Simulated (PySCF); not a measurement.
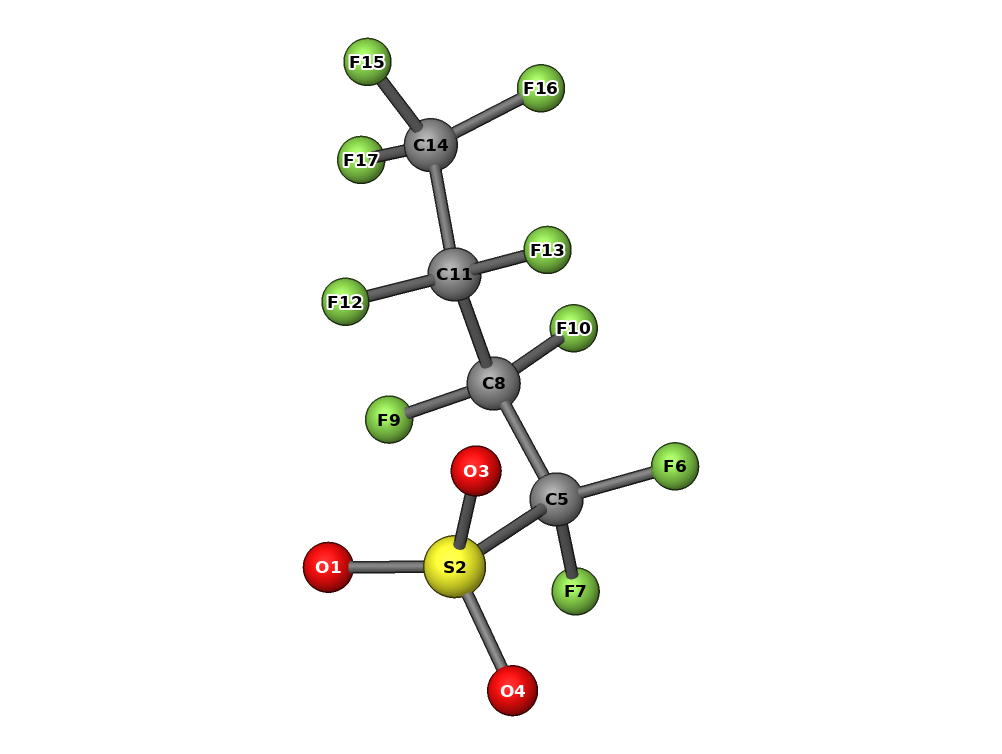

The questions are on isotropic NMR shieldings of the O atoms. Charge −1, singlet. The computed structure is the end point of a GFN2-xTB optimisation. No frequency run is at hand to confirm it as a minimum. Properties computed with GIAO WP04/pcSseg-1 NMR shielding, non-relativistic, gas phase (PySCF 2.14.0).

List the isotropic NMR shieldings of the O atoms.

| atom | σ (ppm) |
| --- | --- |
| O1 | 94.5 |
| O3 | 96.0 |
| O4 | 101.4 |

Timing: the WP04/pcSseg-1 NMR shielding run behind this (17 atoms in its input) took 59 s on one thread of Arm Neoverse N1, with a peak memory of 0.7 GiB. The host was shared with other jobs, which can slow a run.
